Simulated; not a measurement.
# Zn: a trial structure relaxed, part 2 of 3

Where does Zn go from the start given, Se type (P3_221, No. 154)?

DFT PBE, scalar-relativistic, plane waves, PAW.

### 4 Coarse relaxation

Input file input.yaml:

```yaml
crystal:
  lattice:
    - [2.0503080641, 1.1837459127, 1.1412548389]
    - [-2.0503080641, 1.1837459127, 1.1412548389]
    - [0.0, -2.3674918254, 1.1412548389]
  atoms:
    - { symbol: Zn, position: [0.0, 0.0, 0.0] }
basis:
  ecutwfc: 420
kpoints:
  mp_grid: { grid: [9, 9, 9] }
hamiltonian:
  xc: pbe
scf:
  occupations: { method: gaussian, width: 0.1 }
  lower_state_search: "off"
output:
  forces: true
  stress: true
  eigenvalues: true
relax:
  adjacent_minimum: "off"
  f_tol: 0.04
  max_steps: 70
  cell: { stress_tol: 0.4 }
```

Log:

```text
Warning: RAYON_NUM_THREADS=1 ignored (pool sized by the plan → 1); use --threads N
Engine: dft, x86_64-unknown-linux-gnu
Pseudopotentials: kind: paw
Pseudopotential: Zn, paw, valence charge 12, recommended cutoff 420 eV (normal), Zn.paw
Functional definition: PBE
  parameter kappa = 0.804
  parameter beta = 0.06672455060314922
  exchange = pbe_x(kappa = kappa, mu = beta*pi^2/3)
  correlation = pbe_c(beta = beta)
Crystal: 1 atoms, lattice volume = 16.619 Å³
Basis set: ecut = 420 eV, 321 PW (Γ), exchange–correlation on 36×36×36 points (8 copies of the dense FFT grid, shifted against one another)
Bands: 10, of which v1, the nominal top of the filled ones, is band 6 counted from 1 (5 counted from 0)
Symmetry: 12 space group operations
Space group: R-3m (ITA 166), of the structure as read, at distance tolerance 2.6e-5 Å
k-points: 85 of 729
Non-local potential: Zn, projectors of the file, l = 0: 2, l = 1: 2, l = 2: 3, l = 3: 1
PAW form: soft (Blöchl's): semilocal exchange-correlation on the pseudo side does not see the compensation charge
PAW one-centre angular grid: Zn, 590 points (default); XC on 64 Gauss nodes
Initial density: superposition of atomic densities (neutral atoms: chi_scale 0, normalization atom), corrected by the library's trained network
Initial wavefunctions: pseudopotential atomic-orbital guess
Functional: x = pbe(κ = 0.804, μ = 0.2195149727645171), c = pbe(β = 0.06672455060314922)
SCF iter   1: F=—  HF=-3318.907402 eV  |F-HF|=—  |Δ(HF+E_count)|=         —  Δρ=2.99e-3  dr2=9.24e-4  ethr=1.77e-3  ⟨swp⟩=5.2  Hψ=5513  notcnv=0
preconditioner: auto → none  [metal: Δε(μ)=0.089 eV  Ē_g=16.729 eV  σ=0.100 eV  W_gap=0.44  n_scr=6 (ndim 8)  ℏωp=31.6 eV  f_vac=0.000  D(μ)=0.37/eV (n_scr^D=0)  sad-step TF]
SCF iter   2: F=—  HF=-3318.907142 eV  |F-HF|=—  |Δ(HF+E_count)|=   2.60e-4  Δρ=1.88e-3  dr2=2.46e-4  ethr=7.70e-6  ⟨swp⟩=2.0  Hψ=1991  notcnv=0
SCF iter   3: F=—  HF=-3318.906972 eV  |F-HF|=—  |Δ(HF+E_count)|=   1.70e-4  Δρ=6.46e-4  dr2=2.60e-5  ethr=2.05e-6  ⟨swp⟩=2.0  Hψ=1292  notcnv=0
SCF iter   4: F=—  HF=-3318.906979 eV  |F-HF|=—  |Δ(HF+E_count)|=   6.20e-6  Δρ=1.35e-4  dr2=1.24e-6  ethr=2.16e-7  ⟨swp⟩=2.0  Hψ=1303  notcnv=0
iter 5 did not close the SCF: its close was put off for the readings that it lacked (scf_convergence_deferred on its scf_iter line)
SCF iter   5: F=-3318.906981 eV  HF=-3318.906981 eV  |F-HF|=7.21e-8  |Δ(HF+E_count)|=   2.08e-6  Δρ=2.56e-5  dr2=5.96e-8  ethr=1.03e-8  ⟨swp⟩=2.5  Hψ=1308  notcnv=0
SCF iter   6: F=-3318.906981 eV  HF=-3318.906981 eV  |F-HF|=1.06e-8  |Δ(HF+E_count)|=   1.88e-8  Δρ=9.72e-6  dr2=9.08e-9  ethr=4.97e-10  ⟨swp⟩=3.2  Hψ=3394  notcnv=0
SCF 1 converged in 6 iterations: F = -3318.906981 eV  dr2 = 9.08e-9
relax step   1: F+E_penalty+E_count = -3318.90698057 eV  Δ(F+E_penalty+E_count) = +0.000e0 eV  max|allowed force component| = 0.000e0 eV/Å  Δτ_max = 0.0000 Å  P = +0.189 GPa  Ω = 16.619 Å³  (6 SCF iters, dr2 threshold 1.00e-7 eV, accepted)
Crystal: 1 atoms, lattice volume = 16.312 Å³
Basis set: ecut = 420 eV, 327 PW (Γ), exchange–correlation on 36×36×36 points (8 copies of the dense FFT grid, shifted against one another)
Initial density: handed on by an earlier stage of this run
Initial wavefunctions: those handed on with the density
iter 1 solved again at ethr=2.99e-6 eV; its pass at ethr=3.10e-3 eV (dr2=3.59e-4 eV) is discarded
SCF iter   1: F=—  HF=-3318.937129 eV  |F-HF|=—  |Δ(HF+E_count)|=         —  Δρ=1.56e-3  dr2=3.18e-4  ethr=2.99e-6  ⟨swp⟩=2.8  Hψ=9849  notcnv=0
preconditioner: auto → none  [metal: Δε(μ)=0.111 eV  Ē_g=16.797 eV  σ=0.100 eV  W_gap=0.49  n_scr=0 (ndim 8)  ℏωp=31.8 eV  f_vac=0.000  D(μ)=0.13/eV (n_scr^D=0)]
SCF iter   2: F=—  HF=-3318.937160 eV  |F-HF|=—  |Δ(HF+E_count)|=   3.12e-5  Δρ=1.14e-3  dr2=8.60e-5  ethr=2.65e-6  ⟨swp⟩=2.2  Hψ=1309  notcnv=0
SCF iter   3: F=—  HF=-3318.937178 eV  |F-HF|=—  |Δ(HF+E_count)|=   1.80e-5  Δρ=4.07e-4  dr2=2.21e-5  ethr=7.17e-7  ⟨swp⟩=2.0  Hψ=1329  notcnv=0
SCF iter   4: F=—  HF=-3318.937179 eV  |F-HF|=—  |Δ(HF+E_count)|=   7.14e-7  Δρ=6.32e-5  dr2=3.14e-7  ethr=1.84e-7  ⟨swp⟩=2.1  Hψ=1338  notcnv=0
SCF iter   5: F=-3318.937179 eV  HF=-3318.937179 eV  |F-HF|=9.69e-10  |Δ(HF+E_count)|=   8.97e-9  Δρ=6.24e-6  dr2=3.53e-9  ethr=8.33e-10  ⟨swp⟩=7.2  Hψ=5387  notcnv=0
SCF 2 converged in 5 iterations: F = -3318.937179 eV  dr2 = 3.53e-9
relax step   2: F+E_penalty+E_count = -3318.93717915 eV  Δ(F+E_penalty+E_count) = -3.020e-2 eV  max|allowed force component| = 0.000e0 eV/Å  Δτ_max = 0.0000 Å  P = -0.370 GPa  Ω = 16.312 Å³  energy of the carried Pulay correction = +1.465e-4 eV  (5 SCF iters, dr2 threshold 1.00e-7 eV, accepted)
Crystal: 1 atoms, lattice volume = 15.807 Å³
Basis set: ecut = 420 eV, 315 PW (Γ), exchange–correlation on 36×36×36 points (8 copies of the dense FFT grid, shifted against one another)
iter 1 solved again at ethr=6.56e-6 eV; its pass at ethr=3.10e-3 eV (dr2=7.87e-4 eV) is discarded
SCF iter   1: F=—  HF=-3318.952053 eV  |F-HF|=—  |Δ(HF+E_count)|=         —  Δρ=2.20e-3  dr2=7.51e-4  ethr=6.56e-6  ⟨swp⟩=2.8  Hψ=10567  notcnv=0
preconditioner: auto → none  [insulator: Δε(μ)=0.396 eV  Ē_g=16.983 eV  σ=0.100 eV  W_gap=0.89  n_scr=0 (ndim 8)  ℏωp=32.4 eV  f_vac=0.000  D(μ)=0.13/eV (n_scr^D=0)  ε∞_Penn≈4.6]
SCF iter   2: F=—  HF=-3318.951967 eV  |F-HF|=—  |Δ(HF+E_count)|=   8.60e-5  Δρ=1.65e-3  dr2=1.55e-4  ethr=6.25e-6  ⟨swp⟩=2.9  Hψ=1692  notcnv=0
SCF iter   3: F=—  HF=-3318.951915 eV  |F-HF|=—  |Δ(HF+E_count)|=   5.23e-5  Δρ=5.72e-4  dr2=3.74e-5  ethr=1.29e-6  ⟨swp⟩=2.4  Hψ=1504  notcnv=0
SCF iter   4: F=—  HF=-3318.951925 eV  |F-HF|=—  |Δ(HF+E_count)|=   1.01e-5  Δρ=1.45e-4  dr2=1.63e-6  ethr=3.11e-7  ⟨swp⟩=1.4  Hψ=1020  notcnv=0
SCF iter   5: F=—  HF=-3318.951926 eV  |F-HF|=—  |Δ(HF+E_count)|=   9.92e-7  Δρ=4.10e-5  dr2=1.04e-7  ethr=1.36e-8  ⟨swp⟩=2.2  Hψ=1351  notcnv=0
SCF iter   6: F=-3318.951926 eV  HF=-3318.951926 eV  |F-HF|=2.82e-9  |Δ(HF+E_count)|=   1.74e-8  Δρ=2.80e-6  dr2=6.83e-10  ethr=8.33e-10  ⟨swp⟩=7.4  Hψ=5234  notcnv=0
SCF 3 converged in 6 iterations: F = -3318.951926 eV  dr2 = 6.83e-10
relax step   3: F+E_penalty+E_count = -3318.95192608 eV  Δ(F+E_penalty+E_count) = -1.475e-2 eV  max|allowed force component| = 0.000e0 eV/Å  Δτ_max = 0.0000 Å  P = -0.060 GPa  Ω = 15.807 Å³  energy of the carried Pulay correction = +4.070e-4 eV  (6 SCF iters, dr2 threshold 1.00e-7 eV, accepted)
Crystal: 1 atoms, lattice volume = 15.530 Å³
Basis set: ecut = 420 eV, 309 PW (Γ), exchange–correlation on 36×36×36 points (8 copies of the dense FFT grid, shifted against one another)
iter 1 solved again at ethr=1.43e-6 eV; its pass at ethr=3.10e-3 eV (dr2=1.71e-4 eV) is discarded
SCF iter   1: F=—  HF=-3318.947299 eV  |F-HF|=—  |Δ(HF+E_count)|=         —  Δρ=1.18e-3  dr2=1.84e-4  ethr=1.43e-6  ⟨swp⟩=3.5  Hψ=10883  notcnv=0
preconditioner: auto → none  [insulator: Δε(μ)=0.176 eV  Ē_g=17.115 eV  σ=0.100 eV  W_gap=0.74  n_scr=0 (ndim 8)  ℏωp=32.6 eV  f_vac=0.000  D(μ)=0.20/eV (n_scr^D=0)  ε∞_Penn≈4.6]
SCF iter   2: F=—  HF=-3318.947265 eV  |F-HF|=—  |Δ(HF+E_count)|=   3.36e-5  Δρ=7.10e-4  dr2=2.86e-5  ethr=1.43e-6  ⟨swp⟩=3.0  Hψ=1775  notcnv=0
SCF iter   3: F=—  HF=-3318.947250 eV  |F-HF|=—  |Δ(HF+E_count)|=   1.50e-5  Δρ=2.43e-4  dr2=6.98e-6  ethr=2.38e-7  ⟨swp⟩=3.0  Hψ=1777  notcnv=0
SCF iter   4: F=—  HF=-3318.947250 eV  |F-HF|=—  |Δ(HF+E_count)|=   2.07e-7  Δρ=7.20e-5  dr2=3.01e-7  ethr=5.82e-8  ⟨swp⟩=2.0  Hψ=1352  notcnv=0
SCF iter   5: F=-3318.947251 eV  HF=-3318.947251 eV  |F-HF|=3.54e-9  |Δ(HF+E_count)|=   1.89e-7  Δρ=6.33e-6  dr2=4.40e-9  ethr=8.33e-10  ⟨swp⟩=7.2  Hψ=5262  notcnv=0
SCF 4 converged in 5 iterations: F = -3318.947251 eV  dr2 = 4.40e-9
relax step   4: F+E_penalty+E_count = -3318.94725060 eV  Δ(F+E_penalty+E_count) = +4.675e-3 eV  max|allowed force component| = 0.000e0 eV/Å  Δτ_max = 0.0000 Å  P = +0.562 GPa  Ω = 15.530 Å³  energy of the carried Pulay correction = +5.524e-4 eV  (5 SCF iters, dr2 threshold 1.00e-7 eV, rejected (line search))
Crystal: 1 atoms, lattice volume = 15.762 Å³
iter 1 solved again at ethr=1.15e-6 eV; its pass at ethr=3.10e-3 eV (dr2=1.38e-4 eV) is discarded
SCF iter   1: F=—  HF=-3318.952515 eV  |F-HF|=—  |Δ(HF+E_count)|=         —  Δρ=1.02e-3  dr2=1.40e-4  ethr=1.15e-6  ⟨swp⟩=3.7  Hψ=10562  notcnv=0
preconditioner: auto → none  [insulator: Δε(μ)=0.401 eV  Ē_g=17.046 eV  σ=0.100 eV  W_gap=0.84  n_scr=0 (ndim 8)  ℏωp=32.4 eV  f_vac=0.000  D(μ)=0.12/eV (n_scr^D=0)  ε∞_Penn≈4.6]
SCF iter   2: F=—  HF=-3318.952487 eV  |F-HF|=—  |Δ(HF+E_count)|=   2.76e-5  Δρ=5.81e-4  dr2=1.97e-5  ethr=1.15e-6  ⟨swp⟩=3.0  Hψ=1753  notcnv=0
SCF iter   3: F=—  HF=-3318.952477 eV  |F-HF|=—  |Δ(HF+E_count)|=   1.00e-5  Δρ=1.94e-4  dr2=4.81e-6  ethr=1.64e-7  ⟨swp⟩=3.0  Hψ=1754  notcnv=0
SCF iter   4: F=—  HF=-3318.952478 eV  |F-HF|=—  |Δ(HF+E_count)|=   8.13e-7  Δρ=5.58e-5  dr2=1.90e-7  ethr=4.00e-8  ⟨swp⟩=2.0  Hψ=1331  notcnv=0
SCF iter   5: F=—  HF=-3318.952478 eV  |F-HF|=—  |Δ(HF+E_count)|=   6.37e-7  Δρ=4.72e-6  dr2=2.28e-9  ethr=1.59e-9  ⟨swp⟩=2.0  Hψ=1350  notcnv=0
SCF iter   6: F=-3318.952478 eV  HF=-3318.952478 eV  |F-HF|=1.36e-11  |Δ(HF+E_count)|=   1.78e-9  Δρ=7.41e-7  dr2=3.50e-11  ethr=5.33e-12  ⟨swp⟩=7.3  Hψ=5200  notcnv=0
SCF 5 converged in 6 iterations: F = -3318.952478 eV  dr2 = 3.50e-11
relax step   5: F+E_penalty+E_count = -3318.95247757 eV  Δ(F+E_penalty+E_count) = -5.515e-4 eV  max|allowed force component| = 0.000e0 eV/Å  Δτ_max = 0.0000 Å  P = -0.026 GPa  Ω = 15.762 Å³  energy of the carried Pulay correction = +4.295e-4 eV  (6 SCF iters, accepted)
Initial wavefunctions: pseudopotential atomic-orbital guess (no wavefunctions were taken with the density)
iter 1 solved again at ethr=1.54e-6 eV; its pass at ethr=3.10e-3 eV (dr2=1.85e-4 eV) is discarded
SCF iter   1: F=—  HF=-3318.952038 eV  |F-HF|=—  |Δ(HF+E_count)|=         —  Δρ=5.12e-4  dr2=1.85e-6  ethr=1.54e-6  ⟨swp⟩=2.1  Hψ=7498  notcnv=0
preconditioner: auto → none  [insulator: Δε(μ)=0.400 eV  Ē_g=17.031 eV  σ=0.100 eV  W_gap=0.84  n_scr=0 (ndim 8)  ℏωp=32.4 eV  f_vac=0.000  D(μ)=0.12/eV (n_scr^D=0)  ε∞_Penn≈4.6]
SCF iter   2: F=—  HF=-3318.952146 eV  |F-HF|=—  |Δ(HF+E_count)|=   1.08e-4  Δρ=2.87e-4  dr2=1.75e-6  ethr=1.54e-8  ⟨swp⟩=2.0  Hψ=1343  notcnv=0
SCF iter   3: F=—  HF=-3318.952176 eV  |F-HF|=—  |Δ(HF+E_count)|=   3.00e-5  Δρ=1.01e-4  dr2=3.89e-7  ethr=1.45e-8  ⟨swp⟩=2.0  Hψ=1328  notcnv=0
SCF iter   4: F=—  HF=-3318.952179 eV  |F-HF|=—  |Δ(HF+E_count)|=   3.20e-6  Δρ=1.34e-5  dr2=2.09e-9  ethr=3.24e-9  ⟨swp⟩=2.0  Hψ=1336  notcnv=0
SCF iter   5: F=-3318.952179 eV  HF=-3318.952179 eV  |F-HF|=2.27e-11  |Δ(HF+E_count)|=   9.05e-8  Δρ=3.56e-7  dr2=6.06e-12  ethr=5.33e-12  ⟨swp⟩=4.4  Hψ=2844  notcnv=0
SCF 6 converged in 5 iterations: F = -3318.952179 eV  dr2 = 6.06e-12
relax step   6: F+E_penalty+E_count = -3318.95217949 eV  Δ(F+E_penalty+E_count) = +2.981e-4 eV  max|allowed force component| = 0.000e0 eV/Å  Δτ_max = 0.0000 Å  P = -0.038 GPa  Ω = 15.762 Å³  stress off target by 2.12e-1 GPa  SCF on the basis re-selected at this cell (its energy is not comparable with the rows above)  (5 SCF iters)
basis re-selected at this cell: Δ(F+E_penalty+E_count) = +2.981e-4 eV, ΔP = -0.012 GPa vs the last step (what re-selecting the basis moved, of the pressure what is left beyond the Pulay correction that the steps carried, after the strain that the cell walked since its last selection, with what the two solves' SCF thresholds leave and, on support functions, any second-order correction that the steps lacked; it is no measure of the basis error at this ecutwfc). This SCF's stress stands 2.12e-1 GPa from its target on what of the cell is left free (relax.cell.stress_tol is 4.00e-1 GPa) and its largest allowed force component is 0.00e0 eV/Å (relax.f_tol is 4.00e-2 eV/Å): within both
SCF converged after 5 iterations
Free energy (F): -3318.952179 eV
Harris-Foulkes:  -3318.952179 eV  (|F-HF|=2.27e-11)
Internal energy: -3318.951567 eV  (E = F + TS)
E sigma→0 (E₀):  -3318.951873 eV
Entropy (-TS):   -0.000613 eV (-0.613 meV/atom)
Fermi energy:    10.483829 eV
--- Per-component energies (eV) ---
  E_band       = 43.537747
  E_kinetic    = 130.774781
  E_local      = -1561.201815  (includes V_loc(G=0)·N_el)
  E_nonlocal   = 610.729864
  E_hartree    = 653.751947
  E_xc         = -137.535130
  E_vxc        = -52.349885  (∫ρ·V_xc dr)
  E_paw        = -1824.896249  (= ΣΔE_a)
  E_vpaw       = -391.918782  (= ΣTr[D̂ρ^β])
  E_aug_tail   = -0.000380  (compensation charges beyond the density's cutoff)
  E_ewald      = -1190.574584
  E_smearing   = -0.000613  (= −TS)
  E_closure    = 0.000000  (closes the sum)
  Σ components = -3318.952179   (vs F -3318.952179, Δ=0.00e0)
--- Forces (eV/Å), atoms counted from 1 ---
  atom   1  Zn     0.00000000     0.00000000    -0.00000000
  max |Σ_I F_I| component: 6.16e-33 eV/Å
--- Stress (GPa, compression-positive) ---
        0.049072       0.000000       0.000000
        0.000000       0.049072      -0.000000
        0.000000       0.000000      -0.212390
  P = ⅓ Tr σ = -0.0381 GPa (-0.381 kbar)
--- Band table (eV; the first three rows and the last of 85) ---
  k-point 0: bands = ["0.4104", "2.6577", "2.6577", "3.1881", "3.4230", "3.4230", "26.3886", "27.2873", "27.2873", "29.7472"]
  k-point 1: bands = ["0.7491", "2.6427", "2.7028", "3.2114", "3.4097", "3.4180", "22.8695", "26.0136", "26.3291", "31.0676"]
  k-point 2: bands = ["1.6348", "2.5986", "2.9128", "3.2997", "3.3966", "3.4129", "17.9986", "24.8071", "25.1557", "29.0917"]
  k-point 84: bands = ["2.3854", "2.3905", "3.3151", "3.6799", "3.7010", "12.9341", "14.7086", "15.6727", "18.5796", "19.3885"]
--- Relaxed structure (5 steps of the walk, 4 accepted, 1 SCFs on fresh bases) ---
  F+E_penalty+E_count = -3318.95217949 eV   max|allowed force component| = 0.000e0 eV/Å   (the final SCF, on the basis selected at the relaxed cell)
  cell:  # Å, volume = 15.7625 Å³
    - [2.1096541868899426, 1.2180094126979297, 1.0223787373399242]
    - [-2.1096541868899426, 1.2180094126979297, 1.0223787373399242]
    - [-1.1004795575060833e-17, -2.4360188253958595, 1.0223787373399242]
  atoms:
    - { symbol: Zn, position: [0.0, 0.0, 0.0] }
```

It took 7.9 s on 1 thread of an x86-64 CPU, shared host; peak memory 0.42 GiB.

The steps of the relaxation:

| step | energy from step 1 (eV/cell) | largest force component (eV/Å) | pressure (GPa) | volume (Å³) |
| --- | --- | --- | --- | --- |
| 1 | 0.0000 | 0.0000 | 0.19 | 16.62 |
| 2 | -0.0302 | 0.0000 | -0.37 | 16.31 |
| 3 | -0.0449 | 0.0000 | -0.06 | 15.81 |
| 4 | -0.0403 | 0.0000 | 0.56 | 15.53 |
| 5 | -0.0455 | 0.0000 | -0.03 | 15.76 |
| 6 | -0.0452 | 0.0000 | -0.04 | 15.76 |

Step 1 is the start. Step 6 repeats the geometry before it on a plane-wave basis chosen anew for that cell, so its energy need not be comparable with the rows above. The walk judges its steps with a correction for the finite basis (Pulay term) that this column leaves out, so accepted steps can climb here and lower ones be refused.

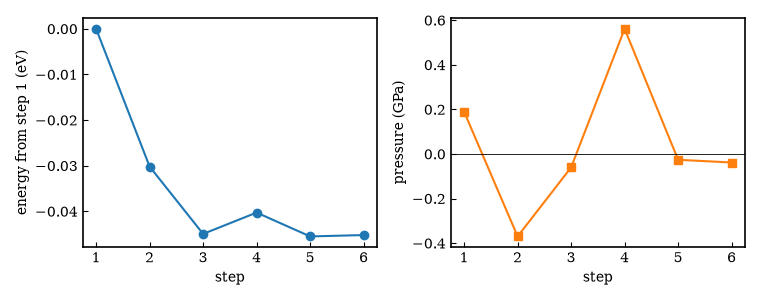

Energy and pressure along the relaxation.

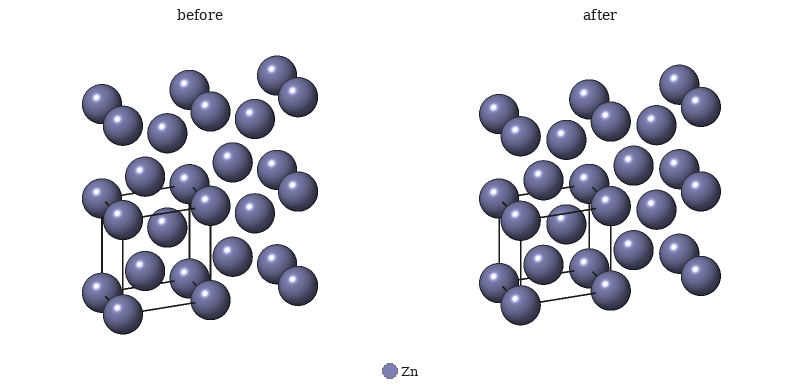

Before and after, at one scale.

Lengths and angles in the start's conventional setting:

|  | before | after | change |
| --- | --- | --- | --- |
| a (Å) | 4.101 | 4.219 | +2.9 % |
| b (Å) | 4.101 | 4.219 | +2.9 % |
| c (Å) | 3.424 | 3.067 | -10.4 % |
| volume (Å³/atom) | 16.62 | 15.76 | -5.2 % |
| shortest distance (Å) | 2.628 | 2.642 | +0.5 % |
| space group (0.01 Å) | R-3m | R-3m | same |

The run keeps the 12 symmetry operations of the start, so it could not have lowered the symmetry.

(Continued in part 3 of 3.)
